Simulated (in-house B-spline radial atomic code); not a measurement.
System: the uranium ion U⁶²⁺, configuration [Ar] 3d10 4s1 4p1 (open shells shared over both j by 2j + 1). Theory: Dirac-Hartree-Fock, average of configuration, Fermi nucleus, basis-set limit (computed with an in-house B-spline radial code).

```
Z = 92
electrons = 30.0
configuration = 1s2 2s2 2p6 3s2 3p6 3d10 4s1 4p1
hamiltonian = dirac
method = hf
spin_polarised = False
nucleus = fermi
rms_radius = 5.8571
mass_number = 238
atomic_mass = 238.050786936
speed_of_light = 137.035999084
```

Wanted: the large and small radial components of the 4p1/2 spinor.

The spinor has κ = 1: the large component has l = 1 and 2 radial nodes (r = 0.0528 and 0.160 bohr), the small one has l = 0. The small component carries 0.49 % of the norm; ⟨r⟩ = 0.280 bohr and the eigenvalue is −4383 eV.

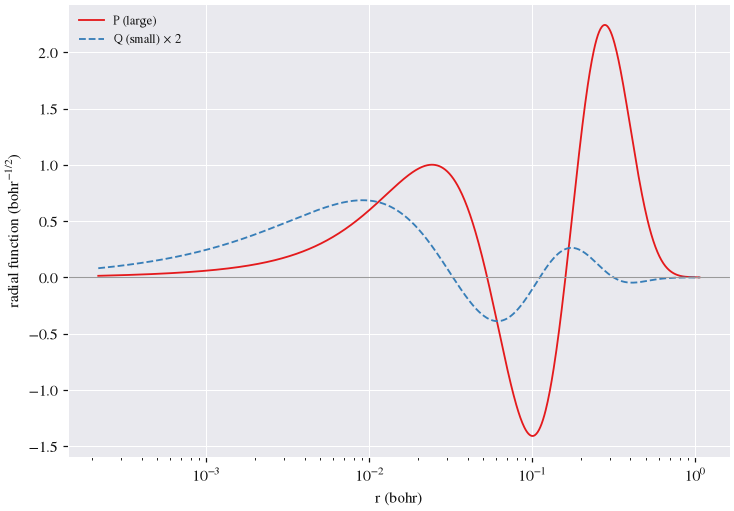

Timing: the calculation behind this took 0.5 s (wall time) on one thread (processor not recorded).
